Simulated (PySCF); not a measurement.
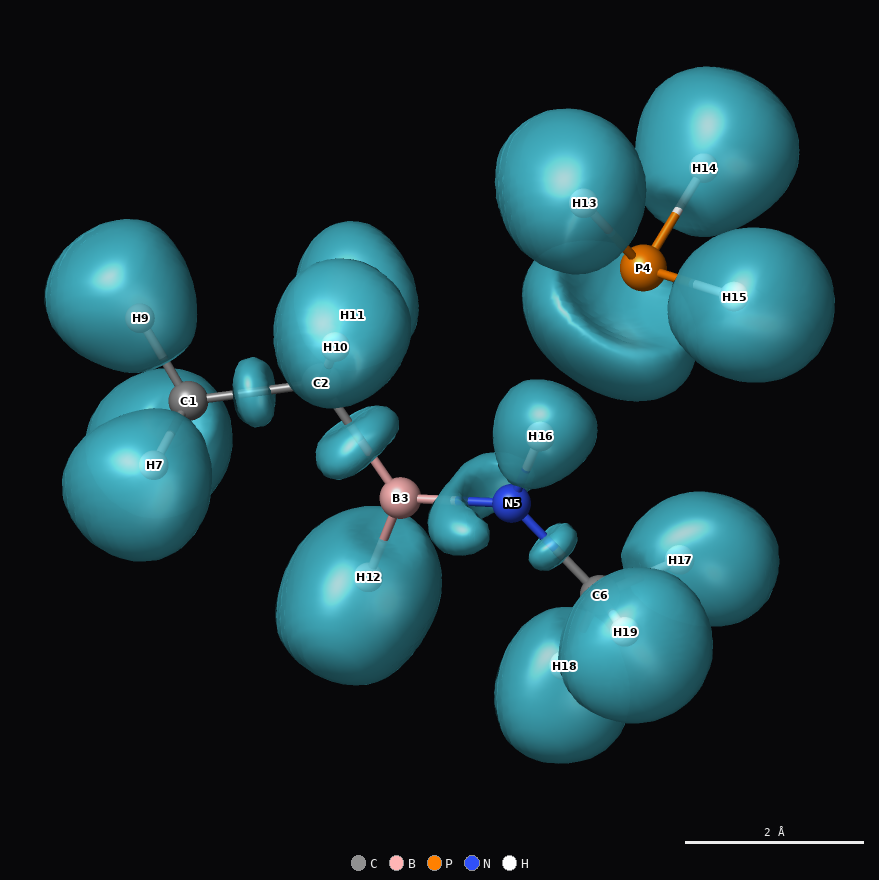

Figure. C3H13BNP. Isosurface of the electron localisation function at 0.85 (cyan), seen across its widest extent. Core shells and regions of very low density are left out.

Geometry: GFN2-xTB; at this geometry the atoms fall into two loosely joined parts.

These are results of PySCF, wB97X-D/def2-SVPD, SCF density, gas phase, not measurements.

```xyz
19

C     2.7687    0.5173    1.0548
C     1.3250    0.0654    0.8311
B     0.5885    0.7519   -0.4033
P    -1.6154   -2.3500   -0.1642
N    -0.7913    0.7607   -0.4368
C    -1.6537    1.2530   -1.4843
H     2.8024    1.5805    1.2837
H     3.3630    0.3458    0.1604
H     3.2309   -0.0234    1.8805
H     0.7638    0.2138    1.7588
H     1.3288   -1.0170    0.6575
H     1.1772    1.2280   -1.2991
H    -1.4032   -2.2550    1.2043
H    -2.0187   -3.6744   -0.0549
H    -2.9253   -1.9016   -0.0411
H    -1.3174    0.3687    0.3339
H    -2.2528    0.4404   -1.9080
H    -1.0454    1.6843   -2.2761
H    -2.3348    2.0210   -1.1047
```

What do the ELF domains correspond to?

Answer. The ELF exceeds this value in one region between bonded B–C atoms (shared pairs), one region between bonded B–N atoms (shared pairs), one region between bonded C–C atoms (shared pairs), one region between bonded C–N atoms (shared pairs), 13 regions around hydrogen nuclei and one lobe on P, pointing away from the bonds (lone pairs).

Values along some short contacts:
B–N (1.38 Å): the ELF peaks at about 0.95 between the atoms (a short, strongly polar bond). C–N (1.44 Å): the ELF peaks at about 0.95 between the atoms, as expected for a shared electron pair.

Timing: the TDDFT wB97X-D/def2-SVPD run behind this (19 atoms in its input) needed 2.3 min of wall time on one thread (processor not recorded).
